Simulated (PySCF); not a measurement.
**SnH4: single-point calculation**

- system: SnH4, SMILES [H][Sn]([H])([H])[H]
- method: RPA (PBE)/STO-3G, RKS (PySCF 2.14.0)

The geometry comes from this level: GFN2-xTB.

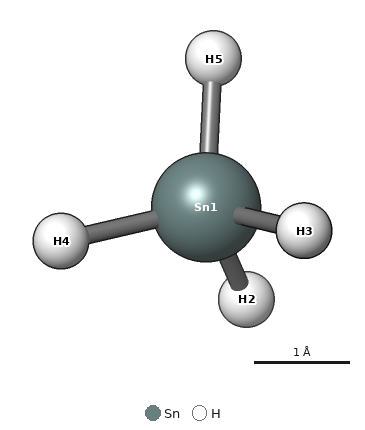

Figure 1. The structure as given in the input (ball-and-stick view, seen at a tilt; atoms are numbered from 1 in the order of the input). Sticks mark near contacts.

## Input (input.py)
```python
from pyscf import gto, dft
from pyscf.gw.rpa import RPA

mol = gto.M(
    atom='''
Sn    -0.000990    -0.000230    -0.000480
H      0.011990    -0.018470     1.638220
H      1.540690     0.010760    -0.554870
H     -0.779740     1.342080    -0.527140
H     -0.771950    -1.334140    -0.555740
''',
    basis='sto-3g',
    verbose=3,
    max_memory=1860,
)

mf = dft.RKS(mol, xc='pbe')
mf.grids.level = 5
mf.conv_tol = 1e-10
mf.kernel()
if not mf.converged:
    mf = mf.newton().run(mf.mo_coeff, mf.mo_occ)

rpa = RPA(mf, frozen=18)
rpa.kernel()
e_exx = mf.to_hf().energy_tot(mf.make_rdm1())
e_tot = e_exx + rpa.e_corr
print(f'total energy: {e_tot:.8f} hartree')
```

Machine: 1 thread of Arm Neoverse V1, 24 GiB of memory available, shared host.

Launch command:
```bash
OMP_NUM_THREADS=1 python input.py
```

## Log
```
converged SCF energy = -5967.09538857972

WARN: Even tempered Gaussians are generated as DF auxbasis for  Sn

E(RPA) = -5965.7024633857  E_corr = -0.102752189824339  E_hf = -5965.59971119588
total energy: -5965.70882881 hartree
```

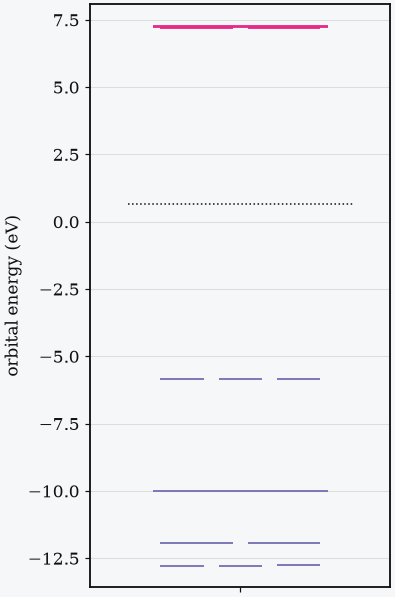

Figure 2. Orbital energies near the frontier (SCF reference); the dotted line parts filled from empty levels, and levels within 0.02 eV of each other stand side by side. Highest filled −5.84 eV, lowest empty 7.19 eV, 13.03 eV apart.

## Results in brief

- outcome: converged
- total energy: −5965.708829 hartree
- SCF energy: −5967.095389 hartree
- correlation energy: −0.102752 hartree
- basis functions: 31
- HOMO of the SCF reference: −5.84 eV
- LUMO of the SCF reference: 7.19 eV
- wall time: 3.9 s
- peak memory: 0.25 GiB

## Notes

The record of the run, not the program, notes: no relativistic term for heavy atoms.
